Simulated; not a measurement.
# LuN: single-point calculation (part 1 of 2)

System: LuN (32 atoms in the cell).
Method: DFT PBE+U, scalar-relativistic, plane waves, PAW, Ueff = 7 eV on N p, no spin polarisation.

The structure was built on a prototype by a generator; it need not be a known phase. It belongs to a series of runs on one base structure; here: the perfect crystal in a cell of 32 atoms.

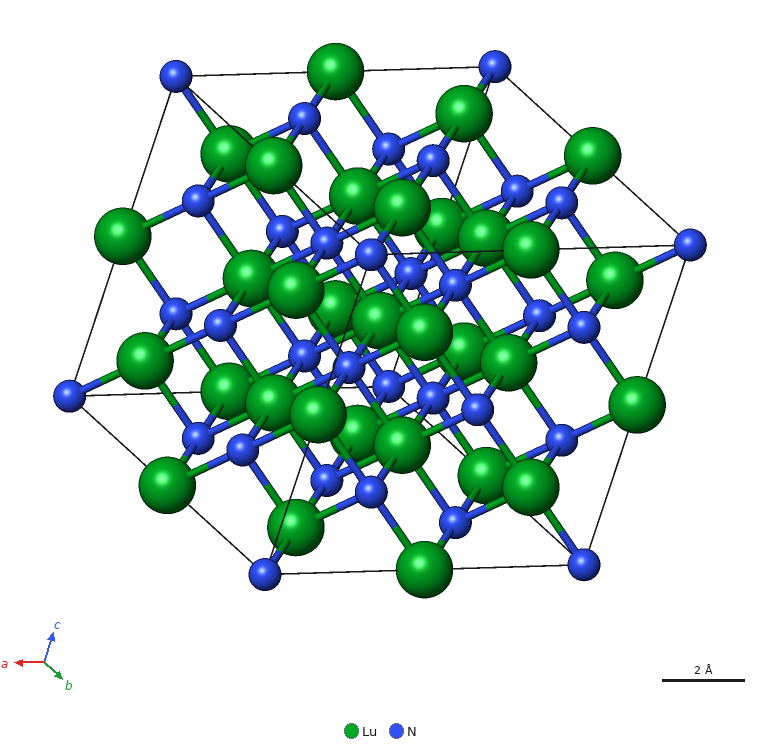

The structure (ball-and-stick view of the cell of the calculation, seen at an oblique angle). An atom can appear more than once, as a periodic image. Near neighbours in the periodic cell (some may lie outside the picture): Lu has 6 N at 2.39 Å; N has 6 Lu at 2.39 Å.

The input
```yaml
crystal:
  lattice:
    - [4.7804385885, -4.7804385885, -4.7804385885]
    - [-4.7804385885, -4.7804385885, 4.7804385885]
    - [-4.7804385885, 4.7804385885, -4.7804385885]
  atoms:
    - { symbol: Lu, position: [0.25, 0.5, 0.75] }
    - { symbol: Lu, position: [0.25, 0.75, 0.5] }
    - { symbol: Lu, position: [0.25, 1.0, 0.25] }
    - { symbol: Lu, position: [1.0, 0.5, 1.0] }
    - { symbol: Lu, position: [0.25, 0.25, 1.0] }
    - { symbol: Lu, position: [1.0, 0.75, 0.75] }
    - { symbol: Lu, position: [1.0, 1.0, 0.5] }
    - { symbol: Lu, position: [0.75, 0.5, 0.25] }
    - { symbol: Lu, position: [1.0, 0.25, 0.25] }
    - { symbol: Lu, position: [0.75, 0.75, 1.0] }
    - { symbol: Lu, position: [0.75, 1.0, 0.75] }
    - { symbol: Lu, position: [0.5, 0.5, 0.5] }
    - { symbol: Lu, position: [0.75, 0.25, 0.5] }
    - { symbol: Lu, position: [0.5, 0.75, 0.25] }
    - { symbol: Lu, position: [0.5, 1.0, 1.0] }
    - { symbol: Lu, position: [0.5, 0.25, 0.75] }
    - { symbol: "N", position: [0.25, 0.75, 0.0] }
    - { symbol: "N", position: [0.25, 1.0, 0.75] }
    - { symbol: "N", position: [0.25, 0.25, 0.5] }
    - { symbol: "N", position: [0.0, 0.75, 0.25] }
    - { symbol: "N", position: [0.25, 0.5, 0.25] }
    - { symbol: "N", position: [1.0, 1.0, 1.0] }
    - { symbol: "N", position: [0.0, 0.25, 0.75] }
    - { symbol: "N", position: [0.75, 0.75, 0.5] }
    - { symbol: "N", position: [0.0, 0.5, 0.5] }
    - { symbol: "N", position: [0.75, 1.0, 0.25] }
    - { symbol: "N", position: [0.75, 0.25, 0.0] }
    - { symbol: "N", position: [0.5, 0.75, 0.75] }
    - { symbol: "N", position: [0.75, 0.5, 0.75] }
    - { symbol: "N", position: [0.5, 1.0, 0.5] }
    - { symbol: "N", position: [0.5, 0.25, 0.25] }
    - { symbol: "N", position: [0.5, 0.5, 0.0] }
basis:
  ecutwfc: 420
  xc_grid: 2
kpoints:
  mp_grid: { grid: [2, 2, 2], shift: [0.0, 0.0, 0.0] }
hamiltonian:
  xc: pbe
  hubbard: { sites: [{ species: "N", l: p, u_eff: 7.0 }] }
scf:
  occupations: { method: gaussian, width: 0.02 }
output:
  forces: true
  stress: true
  eigenvalues: true
  write_density: true
  write_potential: true
  elf: true
  volumetric_format: npy
```

Launch command:
```bash
dft run input.yaml --threads 8 --pin off --max-ram 14336MiB --backend cpu --events-out ev --progress --plain --runs-dir out
```

The program's output
```
Lu: projections on atomic orbitals take those of the free atom [Kr 4d10] 4f14 5s2 5p6 5d1 6s2, of charge +0.00 (hamiltonian.pseudopotentials.projection_atoms); the dataset's partial waves leave at most 5.1e-5 of an orbital's norm unspanned inside its sphere
N: projections on atomic orbitals take those of the free atom [He] 2s2 2p3, of charge +0.00 (hamiltonian.pseudopotentials.projection_atoms); the dataset's partial waves leave at most 9.3e-9 of an orbital's norm unspanned inside its sphere
Engine: dft, x86_64-unknown-linux-gnu
Pseudopotentials: kind: paw
Pseudopotential: Lu, paw, valence charge 25, recommended cutoff 420 eV (normal), Lu.paw
Pseudopotential: N, paw, valence charge 5, recommended cutoff 420 eV (normal), N.paw
Functional definition: PBE
  parameter kappa = 0.804
  parameter beta = 0.06672455060314922
  exchange = pbe_x(kappa = kappa, mu = beta*pi^2/3)
  correlation = pbe_c(beta = beta)
Crystal: 32 atoms, lattice volume = 436.982 Å³
Basis set: ecut = 420 eV, 8583 PW (Γ), exchange–correlation on 120×120×120 points (8 copies of the dense FFT grid, shifted against one another)
Bands: 288, of which v1, the nominal top of the filled ones, is band 240 counted from 1 (239 counted from 0)
Symmetry: 768 space group operations
Space group: Fm-3m (ITA 225), of the structure as read, at distance tolerance 7.6e-5 Å
k-points: 3 of 8
Non-local potential: Lu, projectors of the file, l = 0: 3, l = 1: 2, l = 2: 2, l = 3: 3
Non-local potential: N, projectors of the file, l = 0: 2, l = 1: 2, l = 2: 1
PAW form: soft (Blöchl's): semilocal exchange-correlation on the pseudo side does not see the compensation charge
PAW one-centre angular grid: Lu, 590 points (default); XC on 64 Gauss nodes
PAW one-centre angular grid: N, 110 points (default); XC on 64 Gauss nodes
Initial density: superposition of atomic densities (chi_scale 0.1, normalization cell, long waves of neutral atoms under a Hubbard term (reshape's long-wave potential 0.00 eV rms, cloud 2.58 Å wide))
Initial wavefunctions: pseudopotential atomic-orbital guess
Functional: x = pbe(κ = 0.804, μ = 0.2195149727645171), c = pbe(β = 0.06672455060314922)
iter 1 solved again at ethr=2.19e-3 eV; its pass at ethr=3.10e-3 eV (dr2=1.05e1 eV) is discarded
SCF iter   1: F=—  HF=-241836.576667 eV  |F-HF|=—  |Δ(HF+E_count)|=         —  Δρ=5.18e-2  dr2=1.05e1  ethr=2.19e-3  ⟨swp⟩=2.3  Hψ=5158  notcnv=0
preconditioner: auto → Resta (q_TF=auto, 2.771 Å⁻¹)  ε∞=8.3  [insulator: Δε(μ)=0.407 eV  Ē_g=13.928 eV  σ=0.020 eV  W_gap=1.00  n_scr=140 (ndim 8)  ℏωp=37.6 eV  f_vac=0.000  D(μ)=0.00/eV (n_scr^D=0)  ε∞_Penn≈8.3]
SCF iter   2: F=—  HF=-241847.345409 eV  |F-HF|=—  |Δ(HF+E_count)|=    1.08e1  Δρ=3.66e-2  dr2=6.36e0  ethr=2.19e-3  ⟨swp⟩=2.3  Hψ=1592  notcnv=0
SCF iter   3: F=—  HF=-241852.171184 eV  |F-HF|=—  |Δ(HF+E_count)|=    4.83e0  Δρ=2.29e-2  dr2=1.41e0  ethr=1.32e-3  ⟨swp⟩=3.7  Hψ=1953  notcnv=0  defer=125
SCF iter   4: F=—  HF=-241850.607559 eV  |F-HF|=—  |Δ(HF+E_count)|=    1.56e0  Δρ=9.68e-3  dr2=2.36e-1  ethr=2.94e-4  ⟨swp⟩=3.3  Hψ=2184  notcnv=0  defer=125
SCF iter   5: F=—  HF=-241850.686795 eV  |F-HF|=—  |Δ(HF+E_count)|=   7.92e-2  Δρ=3.85e-3  dr2=8.37e-2  ethr=4.92e-5  ⟨swp⟩=2.7  Hψ=1744  notcnv=0  defer=125
SCF iter   6: F=—  HF=-241850.690150 eV  |F-HF|=—  |Δ(HF+E_count)|=   3.35e-3  Δρ=7.58e-4  dr2=1.79e-3  ethr=1.74e-5  ⟨swp⟩=2.7  Hψ=1292  notcnv=0  defer=125
SCF iter   7: F=—  HF=-241850.691754 eV  |F-HF|=—  |Δ(HF+E_count)|=   1.60e-3  Δρ=2.32e-4  dr2=2.17e-4  ethr=3.73e-7  ⟨swp⟩=3.0  Hψ=1848  notcnv=0  defer=125
SCF iter   8: F=—  HF=-241850.691787 eV  |F-HF|=—  |Δ(HF+E_count)|=   3.25e-5  Δρ=5.42e-5  dr2=1.10e-5  ethr=4.53e-8  ⟨swp⟩=3.0  Hψ=1782  notcnv=0  defer=125
SCF iter   9: F=—  HF=-241850.692981 eV  |F-HF|=—  |Δ(HF+E_count)|=   1.19e-3  Δρ=2.44e-5  dr2=1.17e-6  ethr=2.28e-9  ⟨swp⟩=3.0  Hψ=2056  notcnv=0  defer=125
SCF iter  10: F=-241850.692982 eV  HF=-241850.692982 eV  |F-HF|=5.17e-8  |Δ(HF+E_count)|=   7.62e-7  Δρ=4.10e-6  dr2=5.13e-8  ethr=2.08e-11  ⟨swp⟩=19.7  Hψ=10068  notcnv=0
SCF 1 converged in 10 iterations: F = -241850.692982 eV  dr2 = 5.13e-8
  greatest PAW one-centre occupation: 0.998 electrons in one spin orbital (limit 2), on the Lu atom at site 15 (counted from 0), in its partial waves of l = 0
```

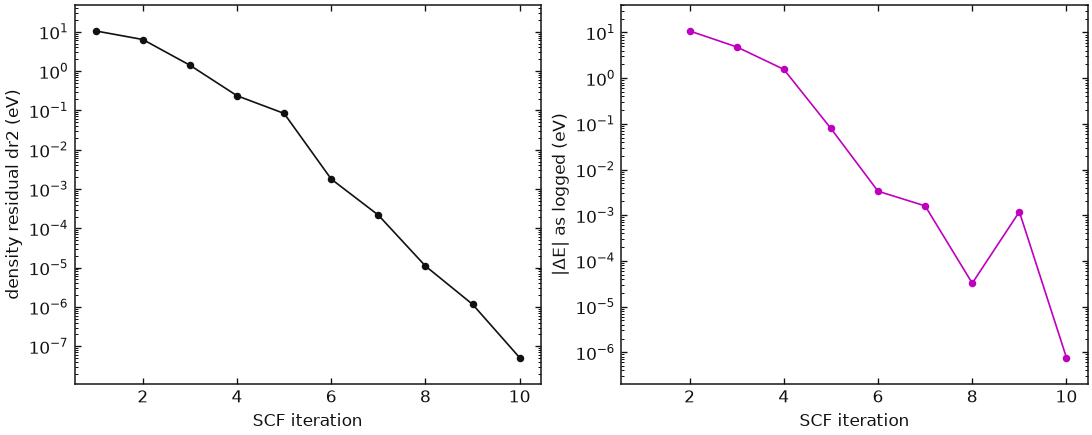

Convergence of the self-consistent field: density residual dr2 and size of the energy change against the SCF iteration. The residual falls at every step.

```
SCF converged after 10 iterations
Free energy (F): -241850.692982 eV
Harris-Foulkes:  -241850.692982 eV  (|F-HF|=5.17e-8)
Internal energy: -241850.692982 eV  (E = F + TS)
E sigma→0 (E₀):  -241850.692982 eV
Fermi energy:    16.034359 eV
--- Per-component energies (eV) ---
  E_band       = 2196.276380
  E_kinetic    = 8853.483389
  E_local      = -99197.398549  (includes V_loc(G=0)·N_el)
  E_nonlocal   = 9915.398464
  E_hartree    = 41396.062596
  E_xc         = -4493.858211
  E_vxc        = -5409.631059  (∫ρ·V_xc dr)
  E_hubbard    = 66.011297  (on-site DFT+U / exact-exchange correction)
  E_vhub       = -113.720701  (the Hubbard potential's part of the band-sum identity)
  E_paw        = -120010.650309  (= ΣΔE_a)
  E_vpaw       = 5356.007203  (= ΣTr[D̂ρ^β])
  E_aug_tail   = 0.002656  (compensation charges beyond the density's cutoff)
  E_ewald      = -78379.744314
  E_smearing   = -0.000000  (= −TS)
  E_closure    = 0.000000  (closes the sum)
  Σ components = -241850.692982   (vs F -241850.692982, Δ=0.00e0)
--- Forces (eV/Å), atoms counted from 1 ---
  atom   1  Lu    -0.00000000     0.00000000    -0.00000000
  atom   2  Lu    -0.00000000     0.00000000     0.00000000
  atom   3  Lu    -0.00000000     0.00000000     0.00000000
  atom   4  Lu    -0.00000000     0.00000000    -0.00000000
  atom   5  Lu    -0.00000000     0.00000000    -0.00000000
  atom   6  Lu    -0.00000000    -0.00000000    -0.00000000
  atom   7  Lu    -0.00000000    -0.00000000    -0.00000000
  atom   8  Lu    -0.00000000     0.00000000     0.00000000
  atom   9  Lu    -0.00000000     0.00000000    -0.00000000
  atom  10  Lu    -0.00000000     0.00000000     0.00000000
  atom  11  Lu    -0.00000000     0.00000000     0.00000000
  atom  12  Lu    -0.00000000    -0.00000000     0.00000000
  atom  13  Lu    -0.00000000     0.00000000     0.00000000
  atom  14  Lu    -0.00000000    -0.00000000    -0.00000000
  atom  15  Lu    -0.00000000    -0.00000000     0.00000000
  atom  16  Lu    -0.00000000    -0.00000000     0.00000000
  atom  17  N      0.00000000    -0.00000000    -0.00000000
  atom  18  N      0.00000000     0.00000000    -0.00000000
  atom  19  N      0.00000000     0.00000000     0.00000000
  atom  20  N      0.00000000     0.00000000     0.00000000
  atom  21  N      0.00000000    -0.00000000    -0.00000000
  atom  22  N      0.00000000     0.00000000    -0.00000000
  atom  23  N      0.00000000     0.00000000     0.00000000
  atom  24  N      0.00000000     0.00000000    -0.00000000
  atom  25  N      0.00000000    -0.00000000     0.00000000
  atom  26  N      0.00000000     0.00000000    -0.00000000
  atom  27  N      0.00000000     0.00000000    -0.00000000
  atom  28  N      0.00000000     0.00000000    -0.00000000
  atom  29  N      0.00000000     0.00000000    -0.00000000
  atom  30  N      0.00000000     0.00000000    -0.00000000
  atom  31  N      0.00000000     0.00000000    -0.00000000
  atom  32  N      0.00000000     0.00000000    -0.00000000
  max |Σ_I F_I| component: 3.94e-26 eV/Å
--- Stress (GPa, compression-positive) ---
        0.080682       0.000000       0.000000
       -0.000000       0.080682      -0.000000
        0.000000      -0.000000       0.080682
  P = ⅓ Tr σ = 0.0807 GPa (0.807 kbar)
--- Band table (eV) ---
```

The PBE+U single point behind this (32 atoms in its input) took 11 s of wall time on 8 threads of AMD EPYC 7R43 (Zen 3), with a peak memory of 2.1 GiB. The host was shared, so the time is rough. The program was a development build.
